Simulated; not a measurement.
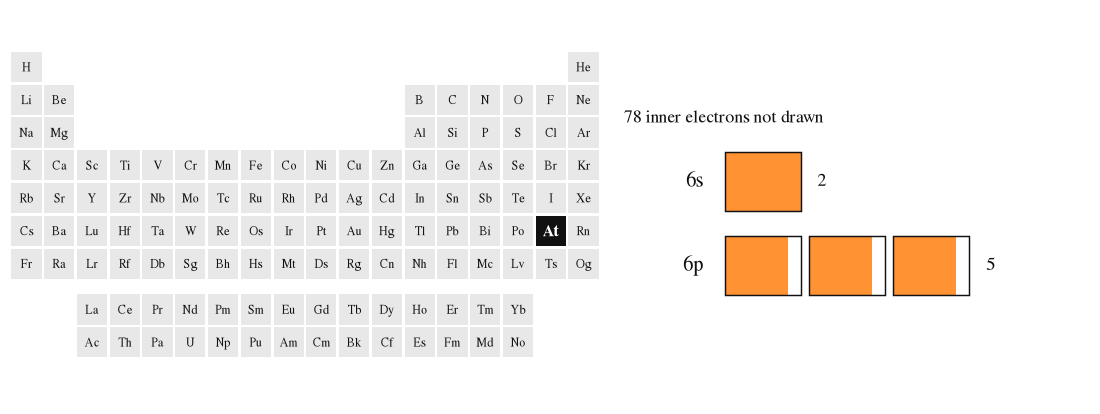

*Left, the place of astatine in the periodic table; right, the outer shells as the input fills them: a box for each of the 2l + 1 orbitals, shaded by the share of the shell that is filled, with the electron count at the right.*

Run report: At, atomic calculation

System: atomic astatine (At) in the configuration [Xe] 4f14 5d10 6s2 6p5 (open shells shared over both j by 2j + 1).
Method: Dirac Kohn-Sham, LDA (Slater exchange, Perdew-Wang correlation), spin-unpolarised, spherical densities, finite nucleus (the in-house radial solver).

### Input
```
Z 85
configuration [Hg] 6p5
relativity Dirac
functional lda,pw
spin unpolarised
j_filling average
nucleus finite rms 5.5391 fm
c 137.035999084
```

Energies in input and log are in hartree, lengths in bohr (the nuclear radius in fm).

### Output
```
1s1/2   1   2.0000       -3513.15931142
2s1/2   1   2.0000        -636.40984430
2p1/2   1   2.0000        -612.54298300
2p3/2   1   4.0000        -517.10612222
3s1/2   1   2.0000        -155.23782346
3p1/2   1   2.0000        -144.31859974
3p3/2   1   4.0000        -122.80919900
3d3/2   1   4.0000        -104.83243647
3d5/2   1   6.0000        -100.30492175
4s1/2   1   2.0000         -36.52039021
4p1/2   1   2.0000         -31.71523362
4p3/2   1   4.0000         -26.33414662
4d3/2   1   4.0000         -18.49412241
4d5/2   1   6.0000         -17.49031356
4f5/2   1   6.0000          -7.26174999
4f7/2   1   8.0000          -7.02291482
5s1/2   1   2.0000          -6.82596923
5p1/2   1   2.0000          -5.10064785
5p3/2   1   4.0000          -3.99549235
5d3/2   1   4.0000          -1.53779840
5d5/2   1   6.0000          -1.39310703
6s1/2   1   2.0000          -0.71641929
6p1/2   1   1.6667          -0.33391837
6p3/2   1   3.3333          -0.22283541
Etot -22907.510447990477
Ekin 26998.240291485803
Encl -58260.36687646383
Eh 8758.072460405843
Exc -403.456323418292
err 1.2766169656321453e-08
it 14
```

### Orbitals

| orbital | occupation | energy (eV) | ⟨r⟩ (bohr) | outer maximum (bohr) |
| --- | --- | --- | --- | --- |
| 1s | 2 | −95597.9 | 0.01530 | 0.00931 |
| 2s | 2 | −17317.6 | 0.06363 | 0.0546 |
| 2p1/2 | 2 | −16668.1 | 0.05198 | 0.0397 |
| 2p3/2 | 4 | −14071.2 | 0.06127 | 0.0477 |
| 3s | 2 | −4224.2 | 0.1654 | 0.154 |
| 3p1/2 | 2 | −3927.1 | 0.1560 | 0.143 |
| 3p3/2 | 4 | −3341.8 | 0.1729 | 0.159 |
| 3d3/2 | 4 | −2852.6 | 0.1498 | 0.123 |
| 3d5/2 | 6 | −2729.4 | 0.1549 | 0.127 |
| 4s | 2 | −993.770 | 0.3634 | 0.344 |
| 4p1/2 | 2 | −863.015 | 0.3634 | 0.341 |
| 4p3/2 | 4 | −716.589 | 0.3986 | 0.374 |
| 4d3/2 | 4 | −503.251 | 0.4002 | 0.363 |
| 4d5/2 | 6 | −475.936 | 0.4113 | 0.373 |
| 4f5/2 | 6 | −197.602 | 0.4150 | 0.325 |
| 4f7/2 | 8 | −191.103 | 0.4209 | 0.329 |
| 5s | 2 | −185.744 | 0.7890 | 0.737 |
| 5p1/2 | 2 | −138.796 | 0.8340 | 0.767 |
| 5p3/2 | 4 | −108.723 | 0.9206 | 0.842 |
| 5d3/2 | 4 | −41.846 | 1.103 | 0.950 |
| 5d5/2 | 6 | −37.908 | 1.141 | 0.979 |
| 6s | 2 | −19.495 | 1.953 | 1.71 |
| 6p1/2 | 1.667 | −9.086 | 2.367 | 1.97 |
| 6p3/2 | 3.333 | −6.064 | 2.753 | 2.25 |

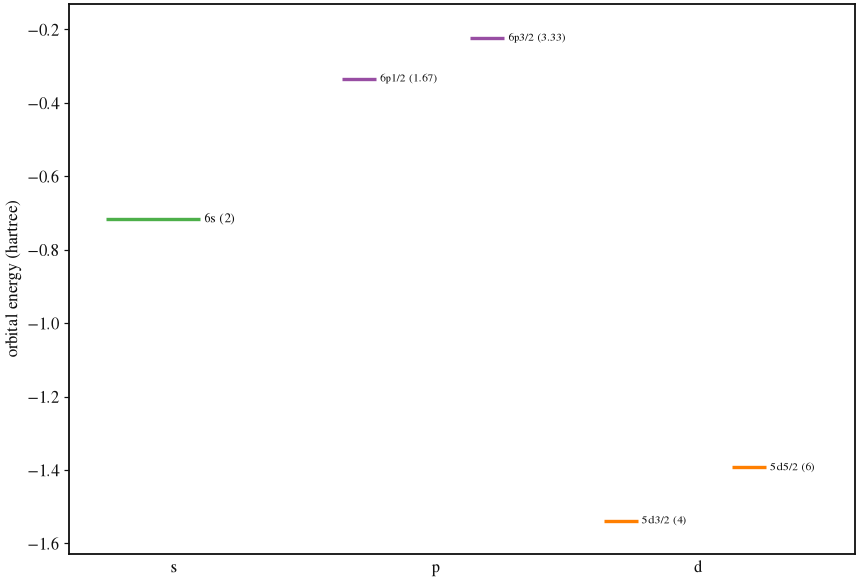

*The outer levels are drawn (occupations in brackets, the lower j at the left of each column).*

The highest occupied level is 6p3/2 at −0.223 hartree. From the top down the occupied levels run 6p3/2 (−0.223 hartree), 6p1/2 (−0.334 hartree), 6s (−0.716 hartree), 5d5/2 (−1.39 hartree), 5d3/2 (−1.54 hartree). Spin-orbit splittings: 6p 0.111 hartree, 5d 0.145 hartree.

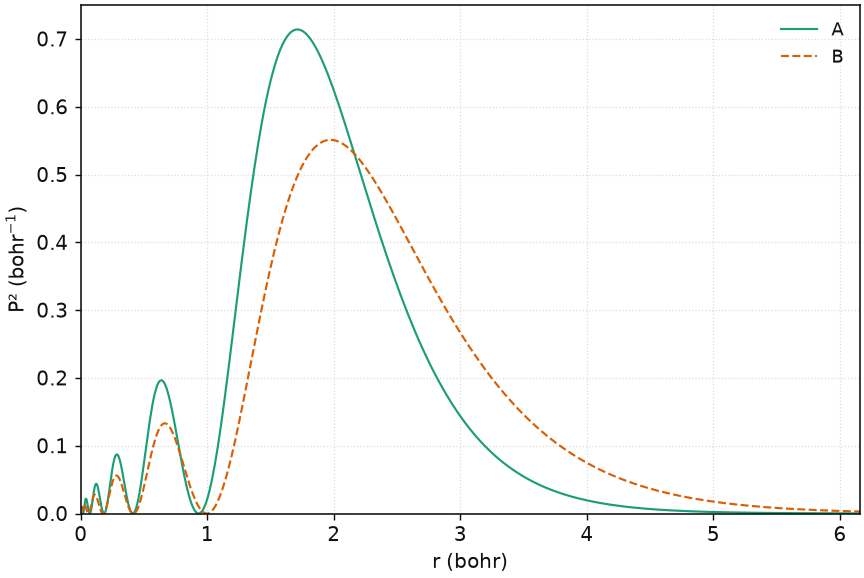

*The radial probability densities P² (large components) of 6p1/2 and 6s.*

A is 6s; B is 6p1/2. 6s: outer maximum at 1.71 bohr, ⟨r⟩ = 1.95 bohr, 5 nodes, eigenvalue −19.5 eV; 6p1/2: outer maximum at 1.97 bohr, ⟨r⟩ = 2.37 bohr, 4 nodes, eigenvalue −9.09 eV. The innermost lobes are too small to be seen at this scale.

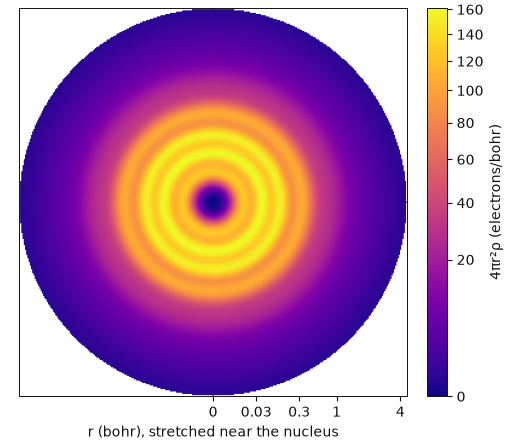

*The radial density 4πr²ρ as a disc about the nucleus, with the radius drawn as r to the power 0.3.*

There are 4 maxima, at r = 0.0101, 0.0471, 0.131 and 0.331 bohr, parted by minima at 0.0202, 0.0837 and 0.237 bohr, inside which lie 2.0, 11.0 and 30.1 electrons. The configuration has 6 principal shells, so not every shell has a maximum of its own.

### Results in brief

- outcome: converged
- total energy: −22907.5104 hartree
- kinetic energy: 26998.2403 hartree
- electron–nucleus energy: −58260.3669 hartree
- Hartree energy: 8758.0725 hartree
- exchange–correlation energy: −403.456323 hartree
- radius at density 0.001 e/bohr³: 4.67 bohr
- SCF iterations: 14
- hardware: 1 CPU thread, shared host

Cost: the run behind this took 0.18 s of wall time on one thread (processor not recorded).
